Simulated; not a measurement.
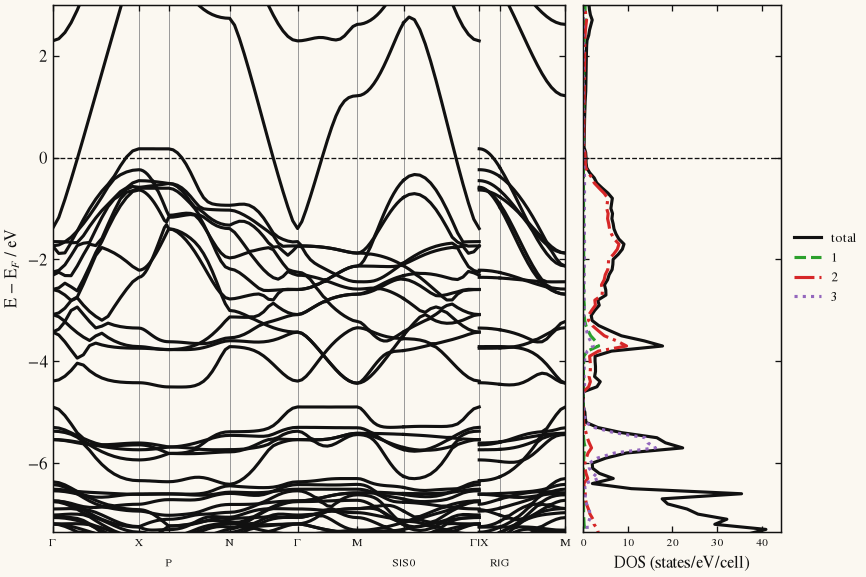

Band structure and density of states. Energies are counted from the Fermi level. The partial curves are projected on Löwdin-orthogonalised atomic shells.

Structure: Cd3HgO4, space group I4/mmm (No. 139), 8 atoms in the cell.

Method: DFT PBE, scalar-relativistic, plane waves, PAW, no spin polarisation, 12×12×12 k mesh, Gaussian smearing of 0.1 eV.

### Assign each number in the legend. The candidates: Cd 5s, Hg 5d, O 2p.

1 is Cd 5s; 2 is O 2p; 3 is Hg 5d.

### Metal, semiconductor or insulator?

A metal: 2 bands cross the Fermi level along this path.

The structure is an invented one, so it need not be a known or stable phase. Spin-orbit coupling is left out, which matters for Hg.

Time and hardware: the PBE single point behind this (8 atoms in its input) took 2 min of wall time on one thread of Intel Xeon 6975P-C (Granite Rapids), with a peak memory of 1.6 GiB. The host was shared, so the time is rough. The program was a development build.
